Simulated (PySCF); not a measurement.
**C₄H₉NO₂Si (SMILES [O+]=COC/C=N\C[SiH3]) (charge +1, doublet): density, localisation and related maps**

```yaml
atoms:
  - { symbol: O, position_ang: [-1.3193, 1.0319, 0.9827] }
  - { symbol: C, position_ang: [-2.4615, 0.8444, 0.6477] }
  - { symbol: O, position_ang: [-2.8304, -0.1458, -0.1255] }
  - { symbol: C, position_ang: [-1.7517, -0.9149, -0.6541] }
  - { symbol: C, position_ang: [-0.5842, -0.9514, 0.3116] }
  - { symbol: N, position_ang: [0.6231, -0.8230, -0.0086] }
  - { symbol: C, position_ang: [1.4290, -0.1229, -0.8166] }
  - { symbol: Si, position_ang: [2.7490, 0.7684, 0.5196] }
  - { symbol: H, position_ang: [-3.3172, 1.4568, 0.9540] }
  - { symbol: H, position_ang: [-1.4426, -0.4843, -1.6140] }
  - { symbol: H, position_ang: [-2.1433, -1.9248, -0.8091] }
  - { symbol: H, position_ang: [-0.7984, -1.3680, 1.2932] }
  - { symbol: H, position_ang: [2.0548, -0.7502, -1.4434] }
  - { symbol: H, position_ang: [0.9827, 0.7253, -1.3372] }
  - { symbol: H, position_ang: [3.5943, 1.5041, -0.4169] }
  - { symbol: H, position_ang: [1.8538, 1.5618, 1.3511] }
  - { symbol: H, position_ang: [3.3549, -0.3952, 1.1556] }
```

Geometry: GFN2-xTB.

Computed with PySCF 2.14.0, density-fitted response routines, UKS B3LYP, pcH-1 on C H N O Si, non-relativistic, mean-field spin-orbit, GIAO.

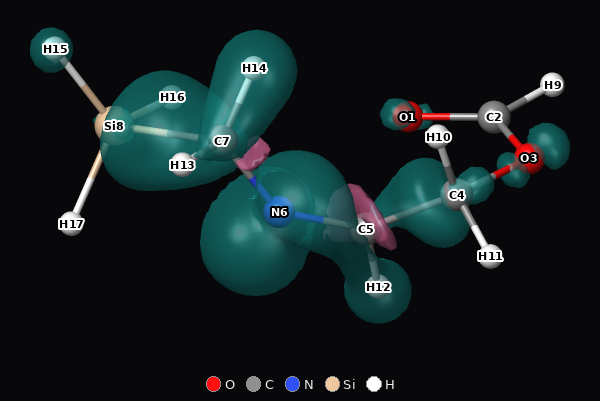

Figure 1. Isosurfaces of the spin density at +0.02 (teal) and −0.02 e/Å³ (pink), seen at an oblique angle.

Which atoms carry the spin?

The unpaired spin (1 electron) lies mostly on N6 (about 0.5), C7 (about 0.2) and Si8 (about 0.1), in electrons by Hirshfeld's partition.

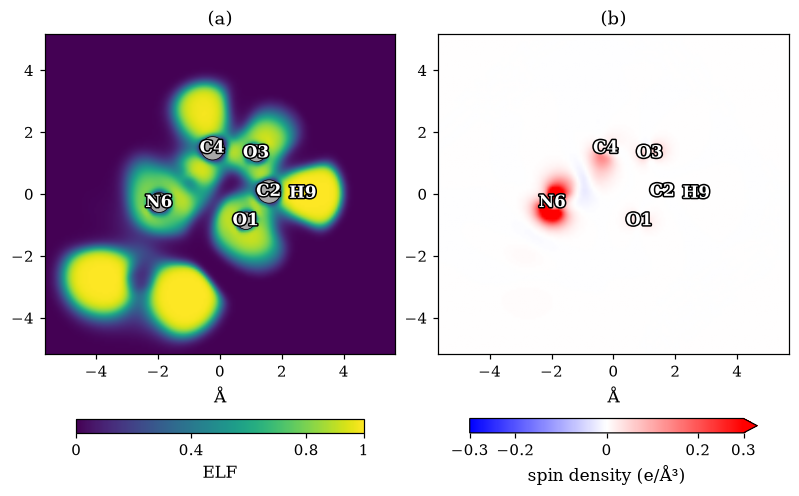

Figure 2. (a) ELF; (b) spin density (α minus β) on the plane of atoms O1, C2 and H9. Grey discs cover the atomic cores in the ELF map.

Interpret the plot.

The section cuts through O, C, N and H sites.
C–O (1.20 Å): the ELF peaks at about 0.85 between the atoms: a short, multiple covalent bond.
C–H (1.10 Å): the ELF climbs to about 1 towards the hydrogen, as it does in any bond to H; a covalent bond by its length.
C–O (1.31 Å): the ELF peaks at about 0.90 between the atoms; a shared but strongly polarised pair.
The ELF also peaks beside O1, N6 and O3, away from the bonds: non-bonding electrons, paired or unpaired.

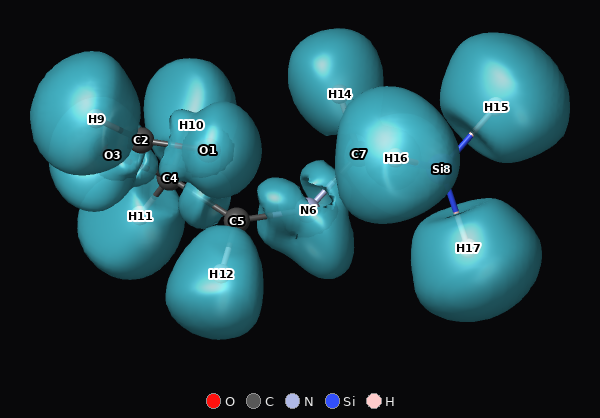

Figure 3. Isosurface of the electron localisation function at 0.75 (cyan), seen from one side. Core shells and regions of very low density are left out.

Where are the electrons localised?

At this value the surface marks out one region between bonded C–C atoms (shared pairs), seven regions around hydrogen nuclei, one region on N in which the atom's valence shell and bonds are merged, two regions on O in which the atom's valence shell and bonds are merged and one joined region spread over several atoms (C, H), in which their bonds and any lone pairs are merged. Profiles from the grid: C–N (1.26 Å): the ELF peaks at about 0.90 between the atoms (a short, multiple covalent bond).

Run time: the PySCF run behind this (17 atoms in its input) needed 91 s of wall time on one thread of Arm Neoverse V2, with a peak memory of 0.97 GiB. The host was shared, so the time is rough.
